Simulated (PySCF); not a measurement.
# Run report: C3H7PSi, geometry relaxation

- system: C3H7PSi, SMILES CC#C[SiH2]P
- method: PBE0-D3(BJ)/def2-SVP geometry optimisation, gas phase (PySCF 2.14.0)

It belongs to a series of runs on one base structure; here: H on Si replaced by propynyl.

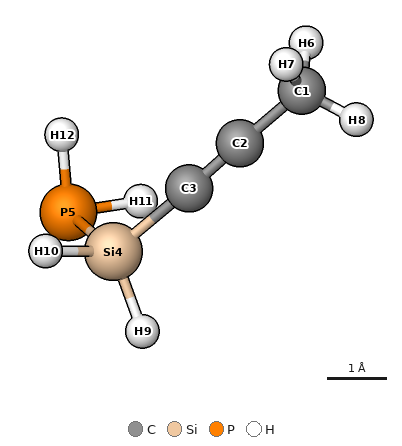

*The structure as given in the input (ball-and-stick view, seen at a tilt; atoms are numbered from 1 in the order of the input).*

Bond lengths as drawn: C–C 1.22 to 1.46 Å, C–H 1.06 to 1.11 Å, C–Si 1.80 Å, H–P 1.36 to 1.39 Å, H–Si 1.47 to 1.48 Å and P–Si 2.27 Å.

**Input file**
```
{"job": {"xc": "PBE0", "basis": "def2-SVP", "d3": "d3bj", "grid": 1, "shake": 0.01, "kind": "geom"}, "charge": 0, "multiplicity": 1}
C      2.638400     0.283280    -0.334590
C      1.276640    -0.006130     0.113340
C      0.152860    -0.271210     0.499300
Si    -1.539550    -0.610580     0.992120
P     -3.018940     0.223090    -0.518430
H      2.566490     0.912290    -1.250890
H      3.162260     0.868530     0.427120
H      3.179890    -0.605040    -0.553270
H     -1.787490    -2.057580     1.062380
H     -1.854800     0.030620     2.292270
H     -2.348170    -0.256830    -1.602630
H     -2.387890     1.461300    -0.591640
```

The first line tells a small driver script what to run in PySCF; the rest is the geometry in Å.

Run on 1 CPU thread, shared host.

Run as:
```bash
OMP_NUM_THREADS=1 python <driver script> task.json out
```

**Log**
```
step   0  E = -748.64634026  max force = 0.029548
step   1  E = -748.65083178  max force = 0.007857
step   2  E = -748.65113652  max force = 0.001354
step   3  E = -748.65116200  max force = 0.000355
step   4  E = -748.65116686  max force = 0.000286
optimisation converged
```

**Trajectory as extended XYZ (Å, eV, eV/Å), 5 frames, from step=0 to step=4**
```
12
Properties=species:S:1:pos:R:3:forces:R:3 step=0 energy=-20371.70456
C     2.6384    0.2833   -0.3346   -1.5194   1.4645  -0.1250
C     1.2766   -0.0061    0.1133    0.6231  -0.1157  -0.0534
C     0.1529   -0.2712    0.4993    0.4244   0.0849  -0.0564
Si   -1.5395   -0.6106    0.9921   -0.6215   0.3330  -0.2242
P    -3.0189    0.2231   -0.5184   -1.1855  -0.1348   1.3065
H     2.5665    0.9123   -1.2509    0.2415  -0.2648   0.2609
H     3.1623    0.8685    0.4271    0.2104   0.0495   0.1342
H     3.1799   -0.6050   -0.5533    0.7122  -1.1228  -0.2719
H    -1.7875   -2.0576    1.0624   -0.0326  -0.4325   0.0925
H    -1.8548    0.0306    2.2923   -0.0046   0.0258   0.1787
H    -2.3482   -0.2568   -1.6026    0.7980  -0.6653  -1.2683
H    -2.3879    1.4613   -0.5916    0.3540   0.7782   0.0263
12
Properties=species:S:1:pos:R:3:forces:R:3 step=1 energy=-20371.82678
C     2.5149    0.3868   -0.2756    0.2536  -0.4040  -0.0390
C     1.1536    0.0650    0.1011   -0.0909   0.0905   0.0057
C     0.0049   -0.1860    0.4269    0.0442  -0.0095  -0.0582
Si   -1.7230   -0.5400    0.8875   -0.0201  -0.0830   0.1284
P    -3.2579    0.2568   -0.5795    0.3140   0.0243  -0.2629
H     2.5488    1.0179   -1.1737   -0.0513   0.0733  -0.0778
H     3.0343    0.9216    0.5338    0.0071   0.0055   0.0274
H     3.0908   -0.5375   -0.4982   -0.1539   0.2714   0.0869
H    -1.9221   -2.0176    1.0021   -0.0045   0.0283  -0.0456
H    -2.0048    0.0658    2.2244   -0.0333   0.0284  -0.0338
H    -2.5438   -0.2622   -1.7263   -0.1750   0.1399   0.2810
H    -2.6209    1.5446   -0.6524   -0.0898  -0.1651  -0.0122
12
Properties=species:S:1:pos:R:3:forces:R:3 step=2 energy=-20371.83507
C     2.5133    0.3863   -0.2792    0.0619  -0.0696  -0.0399
C     1.1510    0.0710    0.1037   -0.0220   0.0433   0.0055
C     0.0044   -0.1837    0.4328    0.0017  -0.0183  -0.0080
Si   -1.7227   -0.5450    0.8950   -0.0045  -0.0234   0.0633
P    -3.2423    0.2525   -0.5838    0.0658  -0.0076  -0.0625
H     2.5362    1.0192   -1.1804   -0.0102   0.0068   0.0129
H     3.0360    0.9231    0.5277   -0.0054   0.0075  -0.0001
H     3.0845   -0.5311   -0.4994   -0.0301   0.0395   0.0166
H    -1.9232   -2.0215    0.9980    0.0034   0.0032  -0.0218
H    -2.0235    0.0649    2.2250   -0.0060   0.0132  -0.0137
H    -2.5249   -0.2559   -1.7144   -0.0387   0.0188   0.0470
H    -2.6142    1.5354   -0.6548   -0.0158  -0.0133   0.0009
12
Properties=species:S:1:pos:R:3:forces:R:3 step=3 energy=-20371.83576
C     2.5108    0.3887   -0.2819   -0.0030   0.0056  -0.0052
C     1.1490    0.0769    0.1073   -0.0057   0.0182  -0.0009
C     0.0040   -0.1813    0.4393    0.0050  -0.0132   0.0092
Si   -1.7221   -0.5486    0.9006   -0.0025  -0.0028   0.0160
P    -3.2334    0.2468   -0.5878   -0.0081  -0.0021   0.0033
H     2.5288    1.0215   -1.1831    0.0013   0.0022   0.0030
H     3.0363    0.9274    0.5220   -0.0006   0.0040  -0.0015
H     3.0786   -0.5285   -0.5015    0.0032  -0.0123  -0.0021
H    -1.9194   -2.0256    0.9959    0.0031  -0.0014  -0.0066
H    -2.0332    0.0630    2.2270    0.0005   0.0050  -0.0043
H    -2.5126   -0.2571   -1.7133    0.0065  -0.0094  -0.0120
H    -2.6121    1.5318   -0.6545    0.0003   0.0063   0.0014
12
Properties=species:S:1:pos:R:3:forces:R:3 step=4 energy=-20371.83590
C     2.5087    0.3924   -0.2837   -0.0116   0.0140   0.0043
C     1.1478    0.0816    0.1101   -0.0006   0.0085  -0.0062
C     0.0041   -0.1797    0.4442    0.0049  -0.0083   0.0132
Si   -1.7216   -0.5512    0.9038   -0.0016   0.0026  -0.0040
P    -3.2296    0.2411   -0.5902   -0.0147  -0.0019   0.0096
H     2.5242    1.0247   -1.1852    0.0020  -0.0014  -0.0002
H     3.0366    0.9323    0.5180    0.0012   0.0009  -0.0012
H     3.0749   -0.5257   -0.5034    0.0055  -0.0099  -0.0042
H    -1.9152   -2.0289    0.9954    0.0018  -0.0014   0.0006
H    -2.0381    0.0607    2.2284    0.0014   0.0013  -0.0001
H    -2.5043   -0.2605   -1.7136    0.0097  -0.0077  -0.0116
H    -2.6126    1.5284   -0.6536    0.0021   0.0032  -0.0002
```

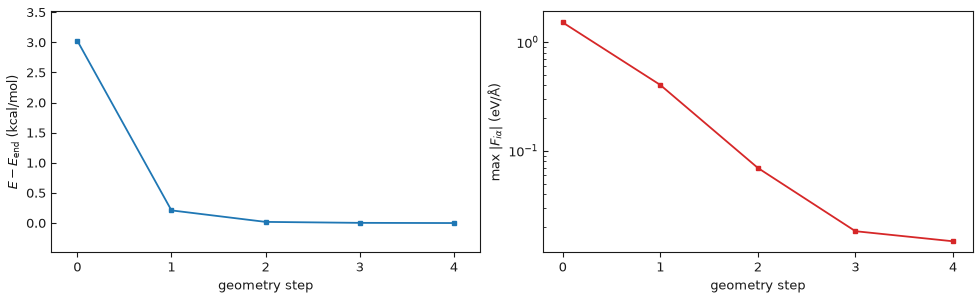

*Progress of the relaxation, step by step (steps are counted from 0).*

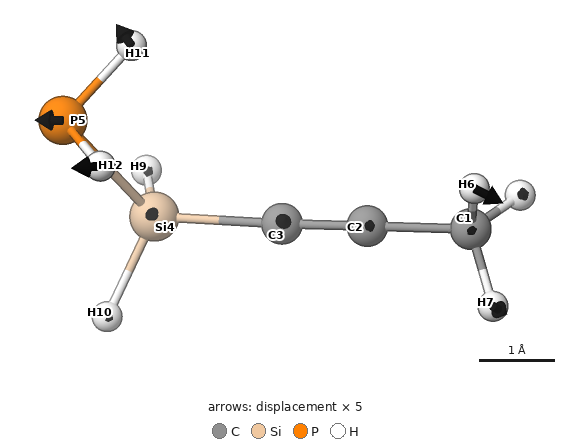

*The starting structure with the displacements as black arrows, magnified 5 times (ball-and-stick view, seen at a tilt). The two geometries are laid on each other by the best rigid fit.*

Over 4 geometry steps the energy falls by 3.03 kcal/mol. Largest force component: 1.5 eV/Å at the start, 0.015 eV/Å at the end. The atom that moves furthest after the best rigid fit is H6 (0.088 Å). By element the largest moves are H 0.088 Å, P 0.080 Å, C 0.047 Å, Si 0.038 Å. Distances before and after: P5–H11 1.362 → 1.428 Å, C1–H8 1.063 → 1.101 Å, P5–H12 1.392 → 1.429 Å, C3–Si4 1.795 → 1.824 Å. Among the angles that change: C2–C1–H6 107.7° → 111.0°. (Atoms are counted from 1 in the order of the input.)

**Results in brief**

- outcome: converged
- total energy: −748.651167 hartree
- dipole moment: 2.54 D
- point group: C1
- wall time: 37 s
- peak memory: 0.46 GiB

Hardware used: one thread of Arm Neoverse N1. The machine was shared with other jobs.
